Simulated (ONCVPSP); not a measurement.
# Pseudopotential generation for Os

- system: osmium (Os, Z = 76), core [Kr] 4d10 4f14 5s2, reference valence 5p6 5d6 (an ion of charge +2), valence charge 14.
- method: ONCV potential, PBE, scalar-relativistic, made with ONCVPSP 4.0.1

**Input file**
```
# ATOM AND REFERENCE CONFIGURATION
# atsym  z   nc   nv     iexc    psfile
  Os 76.00   11    2        4      upf
#
#   n    l    f
    1    0    2.00
    2    0    2.00
    2    1    6.00
    3    0    2.00
    3    1    6.00
    3    2   10.00
    4    0    2.00
    4    1    6.00
    4    2   10.00
    4    3   14.00
    5    0    2.00
    5    1    6.00
    5    2    6.00
#
# PSEUDOPOTENTIAL AND OPTIMIZATION
# lmax
    2
#
#   l,   rc,      ep,       ncon, nbas, qcut
    0    1.65    0.39    4    7    5.10
    1    1.90    0.00    4    8    8.90
    2    1.70    0.00    4    8    5.10
#
# LOCAL POTENTIAL
# lloc, lpopt,  rc(5),   dvloc0
    4    5    1.20    0.00
#
# VANDERBILT-KLEINMAN-BYLANDER PROJECTORs
# l, nproj, debl
    0    2    2.40
    1    2    3.10
    2    2    2.90
#
# MODEL CORE CHARGE
# icmod, fcfact, rcfact
    0    0.00    0.00
#
# LOG DERIVATIVE ANALYSIS
# epsh1, epsh2, depsh
   -4.00    5.00    0.02
#
# OUTPUT GRID
# rlmax, drl
    6.00    0.01
#
# TEST CONFIGURATIONS
# ncnf
    4
# nvcnf
#   n    l    f
    3
    5    1    6.00
    5    2    6.00
    6    0    2.00
#
    3
    5    1    6.00
    5    2    6.00
    6    0    1.00
#
    2
    5    1    6.00
    5    2    5.00
#
    2
    5    1    6.00
    5    2    4.00
#
```

Launched with:
```bash
oncvpsp.x < Os.dat > Os.out
```

**Log (extracts)**
```
ONCVPSP  (Optimized Norm-Conservinng Vanderbilt PSeudopotential)
scalar-relativistic version 4.0.1

#   n    l    f        energy (Ha)
    1    0    2.00    -2.7157082E+03
    2    0    2.00    -4.7347894E+02
    2    1    6.00    -4.1230965E+02
    3    0    2.00    -1.1066935E+02
    3    1    6.00    -9.2711940E+01
    3    2   10.00    -7.2668372E+01
    4    0    2.00    -2.3852937E+01
    4    1    6.00    -1.7964265E+01
    4    2   10.00    -1.0657510E+01
    4    3   14.00    -2.5400843E+00
    5    0    2.00    -3.9949076E+00
    5    1    6.00    -2.5000632E+00
    5    2    6.00    -8.4242710E-01

Reference configufation results
  iterations    22
  all-electron total energy (Ha)   -1.72528797D+04

Begin loop to  construct optimized pseudo wave functions
and semi-local pseudopoentials for all angular momenta

WARNING wellstate: moderately localized bound state found for n= 6 l=  0
WARNING scattering state with energy  0.05000000
WARNING will be used for the first projector

   Wellstate for l =  0  n =  7
     eigenvalue =   0.0500
     asymptotic potential =   0.5500
     half-point radius =  4.1567

   Wellstate for l =  0  n =  8
     eigenvalue =   2.4500
     asymptotic potential =   2.9500
     half-point radius =  3.2091

Calculating optimized projector #   1

 for l=   0

    Fraction of norm inside rc  0.056179
    Optimizing pswf for qcut=   5.11 a_B^-1,  ecut=  13.04 Ha

optimize: ERROR ps0norm > uunorm, code will stop
```

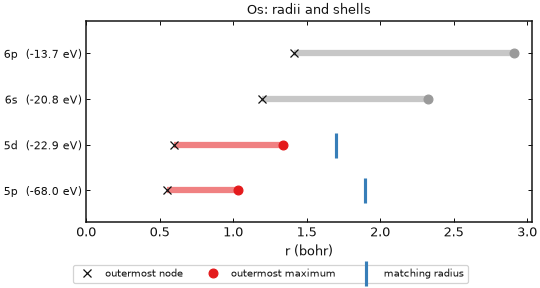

Outer shells of the all-electron reference atom: each bar runs from the outermost node (or the nucleus) to the outermost maximum of u(r); the tick is the radius chosen for the pseudo-wave. Shells without a tick have no pseudo-wave of their own. Levels, nodes and maxima are from ld1.x, scalar-relativistic.

- Radii against the shells: 5p: 1.90 bohr, outside the maximum; 5d: 1.70 bohr, outside the maximum.

**What the run reported**

```
quantity                      value
 outcome        ended with an error
hardware  1 CPU thread, shared host
```

**What went wrong**

The generator stopped with the message “optimize: ERROR ps0norm > uunorm, code will stop”. In words: the continuity conditions at rc already need more norm inside rc than the all-electron wave has, so norm conservation cannot be met. It was at work on the s channel when it stopped.

The ONCVPSP run behind this lasted 0.41 s of wall time on one thread (processor not recorded).
